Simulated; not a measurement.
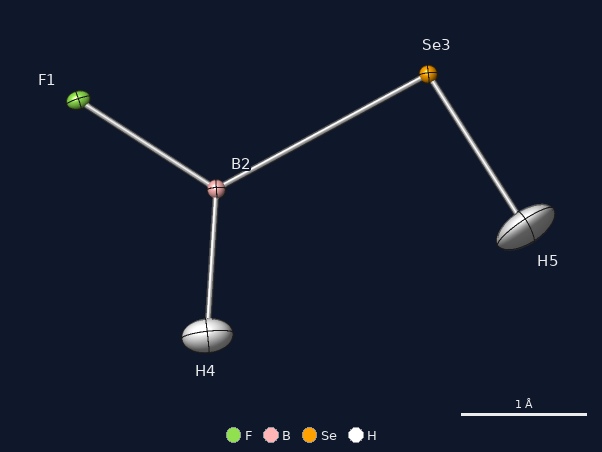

Displacement ellipsoids at the 50 % level, from the internal vibrations of the free molecule (harmonic, no overall translation or rotation; no half-axis is drawn under 0.075 Å). Vibrations computed with RKS PBE0-D4/def2-TZVP. Temperature: 400 K.

**Which atom has the largest mean-square displacement?**

H5, with U_eq = 0.0323 Å².

**Does H5 move more along its bond or across it?**

Across it: the root-mean-square amplitude is 0.082 Å along the bond and up to 0.245 Å across, since bending and torsion are softer than stretching.

Give the displacement parameters, one line for each set of equivalent atoms.

| atom | U_eq (Å²) | rms amplitudes (Å) |
| --- | --- | --- |
| F1 | 0.0015 | 0.015, 0.016, 0.064 |
| B2 | 0.0019 | 0.036, 0.043, 0.051 |
| Se3 | 0.00012 | 0.003, 0.004, 0.019 |
| H4 | 0.0145 | 0.090, 0.133, 0.134 |
| H5 | 0.0323 | 0.082, 0.173, 0.245 |

Time and hardware: a run of the PBE0-D4/def2-TZVP vibrational analysis behind this (5 atoms in its input) took 41 s of wall time on 2 threads (processor not recorded). The program was a development build.
